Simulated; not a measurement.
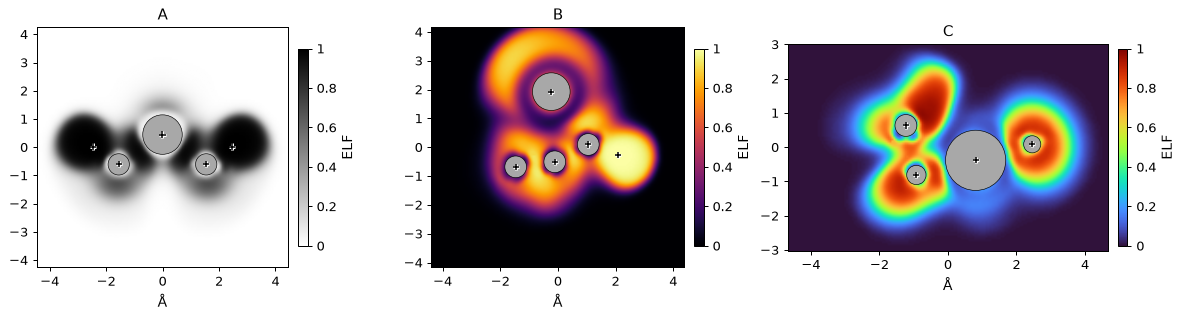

The ELF of 3 systems, each on a plane through atoms (crosses mark nuclei in the plane; grey discs cover the cores).

These are results of an electronic-structure code, isolated molecule in a Gaussian basis; Kohn-Sham density functional theory, functional PBE0, not measurements.

System 1: FH₂NOZn (SMILES [F][Zn-]1[NH2+][O]1), the plane of atoms F1, Zn4 and N2. Geometry: B3LYP/6-31G*.

```xyz
6

F    -0.1675    1.9474   -1.6994
N     2.5621   -0.5213   -2.2861
O     1.3069   -1.2149   -1.9362
Zn    0.5301    0.3834   -1.8084
H     3.2439   -0.8598   -1.6040
H     2.8425   -0.9289   -3.1805
```

System 2: C₃H₂FSn (charge +1), the plane of atoms C2, C3 and H7. Geometry: BLYP-D3(BJ)/def2-SVP; core potentials replace the inner electrons of Sn.

```xyz
7

C    -3.7352   -2.3390   -0.2107
C    -2.5184   -2.6284   -0.7608
C    -1.2517   -2.5220   -1.0706
F    -4.1184   -2.8905    0.9403
Sn   -1.4293   -0.6336    0.1201
H    -4.5407   -1.8250   -0.7644
H    -0.5686   -3.1248   -1.6854
```

System 3: C₃H₉ClSi (SMILES C[Si](C)(C)Cl), the plane of atoms Si5, C2 and H10. Geometry: B3LYP-D3(BJ)/def2-SVP.

```xyz
14

C     0.4183   -0.1906    1.0262
C     0.7823   -3.2498    1.3642
C     0.7228   -2.0004   -1.4715
Cl   -2.0034   -2.1378    0.2188
Si    0.0845   -1.8818    0.2879
H     1.5036   -0.0020    1.0841
H    -0.0359    0.6033    0.4126
H     0.0020   -0.1159    2.0430
H     0.3662   -3.2001    2.3827
H     0.5431   -4.2402    0.9461
H     1.8795   -3.1627    1.4363
H     0.4821   -2.9806   -1.9121
H     0.2729   -1.2212   -2.1067
H     1.8182   -1.8727   -1.4942
```

**Which map belongs to which system?**

Panel A is system 3, C₃H₉ClSi: the plane holds C, Si and H. C–Si (1.88 Å): the ELF peaks at about 0.95 between the atoms (a covalent bond). Panel B is system 2, C₃H₂FSn: the plane holds C, Sn and H. C–C (1.31 Å): the ELF peaks at about 0.90 between the atoms; a short, multiple covalent bond. Panel C is system 1, FH₂NOZn: the plane holds F, N, O and Zn. N–O (1.48 Å): the ELF peaks at about 0.80 between the atoms: a shared electron pair.

Time and hardware: 3 timed runs behind this (inputs of 6 to 14 atoms) took 7.5 to 14 s of wall time each, on 1 to 2 threads of Arm Neoverse V1 or Arm Neoverse V2. Launch command of the longest: `dft run input.yaml --threads 1 --pin off --max-ram 2610MiB --events-out events.jsonl --progress --plain --runs-dir runs`. The hosts were shared, and the program was a development build.
